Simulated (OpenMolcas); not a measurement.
# Ge2SiH8 (SMILES [GeH3][SiH2][GeH3]): the HOMO–LUMO gap, rung by rung

Ge2SiH8: 11 atoms, total charge 0, spin state singlet. SMILES: `[GeH3][SiH2][GeH3]`. The coordinates come from a PBE0-D4/def2-TZVP relaxation.

```xyz
11

Ge   -1.3148    1.3291   -0.6481
Si   -0.4203   -0.8501   -0.3181
Ge    1.6312   -0.7359    0.8804
H    -2.6434    1.2778   -1.4213
H    -0.3212    2.1934   -1.4427
H    -1.5663    2.0081    0.7089
H    -0.1899   -1.4986   -1.6384
H    -1.3957   -1.6784    0.4430
H     1.4059   -0.0772    2.2519
H     2.6520    0.1106    0.1012
H     2.2278   -2.1357    1.1038
```

Quantity: the HOMO–LUMO gap, in eV. The values are calculated.

```csv
level,kind,program,value (eV),CPU time
HF/cc-pVDZ,Hartree–Fock,OpenMolcas,13.52,29 s
SVWN5/cc-pVDZ,LDA,OpenMolcas,6.05,68 s
BLYP/cc-pVDZ,GGA,OpenMolcas,6.10,92 s
PBE/cc-pVDZ,GGA,OpenMolcas,6.14,87 s
r2SCAN/cc-pVDZ,meta-GGA,OpenMolcas,6.65,84 s
BHLYP/cc-pVDZ,global hybrid,OpenMolcas,9.81,75 s
M06-2X/cc-pVDZ,hybrid meta-GGA,OpenMolcas,9.63,78 s
B2PLYP/cc-pVDZ,double hybrid,OpenMolcas,10.02,49 s
```

All-electron rows without a relativistic Hamiltonian named are non-relativistic. The values span 6.05 to 13.52 eV. Orbital gaps aren't excitation energies, and those of double hybrids come from the SCF part alone; they tend to grow with the share of exact exchange. Times are those of the runs behind each value, whatever else they computed, on shared processors: orders of magnitude only.

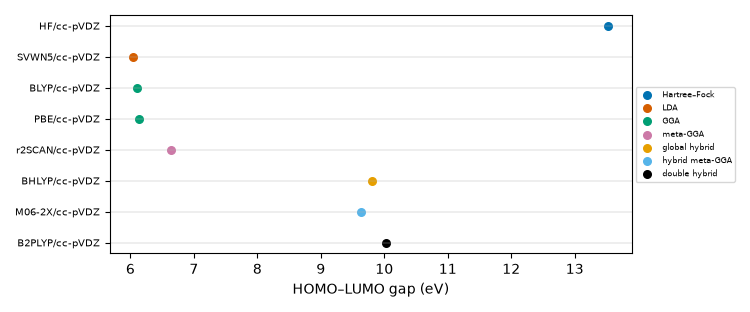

The values of the table, level by level.

Hardware for the timed runs behind this: one thread of AMD EPYC 7R43 (Zen 3). The hosts were shared with other jobs.
